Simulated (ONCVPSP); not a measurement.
Pseudopotential generation, with input and output: Te

System: tellurium (Te, Z = 52), core [Kr] 4d10, reference valence 5s2 5p4, valence charge 6.
Method: ONCV potential, PBE, fully relativistic, made with ONCVPSP 4.0.1.

Input file:
```
# ATOM AND REFERENCE CONFIGURATION
# atsym  z   nc   nv     iexc    psfile
  Te 52.00    9    2        4      upf
#
#   n    l    f
    1    0    2.00
    2    0    2.00
    2    1    6.00
    3    0    2.00
    3    1    6.00
    3    2   10.00
    4    0    2.00
    4    1    6.00
    4    2   10.00
    5    0    2.00
    5    1    4.00
#
# PSEUDOPOTENTIAL AND OPTIMIZATION
# lmax
    1
#
#   l,   rc,      ep,       ncon, nbas, qcut
    0    1.55    0.00    3    8    4.90
    1    2.00    0.00    4    9    4.10
#
# LOCAL POTENTIAL
# lloc, lpopt,  rc(5),   dvloc0
    4    2    1.45    0.00
#
# VANDERBILT-KLEINMAN-BYLANDER PROJECTORs
# l, nproj, debl
    0    3    0.70
    1    2    1.20
#
# MODEL CORE CHARGE
# icmod, fcfact, rcfact
    1    0.50    0.00
#
# LOG DERIVATIVE ANALYSIS
# epsh1, epsh2, depsh
   -2.00    5.00    0.02
#
# OUTPUT GRID
# rlmax, drl
    6.00    0.01
#
# TEST CONFIGURATIONS
# ncnf
    4
# nvcnf
#   n    l    f
    2
    5    0    2.00
    5    1    3.00
#
    2
    5    0    2.00
    5    1    2.00
#
    2
    5    0    2.00
    5    1    1.00
#
    2
    5    0    2.00
    5    1    3.50
#
```

Launched with:
```bash
oncvpspr.x < Te.dat > Te.out
```

Log (extracts):
```
ONCVPSP  (Optimized Norm-Conservinng Vanderbilt PSeudopotential)
relativistic version 4.0.1

#   n    l    f        energy (Ha)
    1    0    2.00    -1.1615307D+03
    2    0    2.00    -1.7806127D+02
    2    1    6.00    -1.5673603D+02    -1.6682336D+02
    3    0    2.00    -3.5436063D+01
    3    1    6.00    -2.8936953D+01    -3.0817039D+01
    3    2   10.00    -2.0399599D+01    -2.0792710D+01
    4    0    2.00    -6.0354589D+00
    4    1    6.00    -4.0915562D+00    -4.4484053D+00
    4    2   10.00    -1.5074105D+00    -1.5613101D+00
    5    0    2.00    -5.5462653D-01
    5    1    4.00    -2.0975014D-01    -2.3886573D-01

Reference configufation results
  iterations    25
  all-electron total energy (Ha)   -6.79680308D+03

Begin loop to  construct optimized pseudo wave functions
and semi-local pseudopoentials for all angular momenta

   Wellstate for l =  0  n =  6 kap= -1
     eigenvalue =   0.1454
     asymptotic potential =   0.6454
     half-point radius =  7.0083

   Wellstate for l =  0  n =  7 kap= -1
     eigenvalue =   0.8454
     asymptotic potential =   1.3454
     half-point radius =  6.0063

Calculating optimized projector #   1

 for l=   0

    Fraction of norm inside rc  0.223628
    Optimizing pswf for qcut=   4.90 a_B^-1,  ecut=  12.01 Ha
    Residual kinetic energy error=  2.45D-04 Ha
 ERROR pspot:  first pseudo wave function has node,          program will stop
 ERROR pspot: try changing psp parameters for this l
```

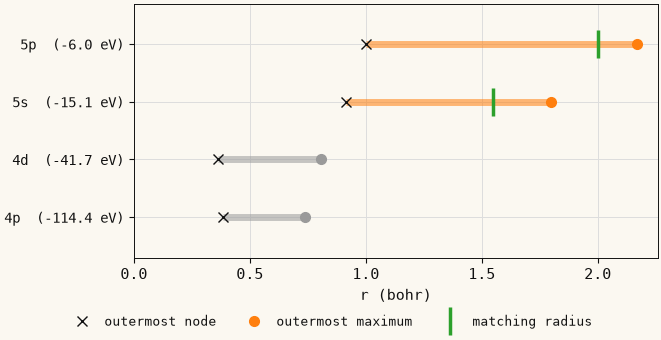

Outer shells of the all-electron reference atom: each bar runs from the outermost node (or the nucleus) to the outermost maximum of u(r); the tick is the radius chosen for the pseudo-wave. Shells without a tick have no pseudo-wave of their own. Levels, nodes and maxima are from ld1.x, scalar-relativistic.

- Radii against the shells: 5s: 1.55 bohr, between node and maximum; 5p: 2.00 bohr, between node and maximum.

Outcome:

| quantity | value |
| --- | --- |
| outcome | ended with an error |
| hardware | 1 CPU thread, shared host |

Diagnosis:

The generator stopped with the message “ERROR pspot: first pseudo wave function has node, program will stop”. In words: the optimised pseudo-wave of the first projector has a node, so the radial equation cannot be inverted for a potential. It was at work on the s channel when it stopped.

The ONCVPSP run behind this lasted 0.34 s of wall time on one thread (processor not recorded).
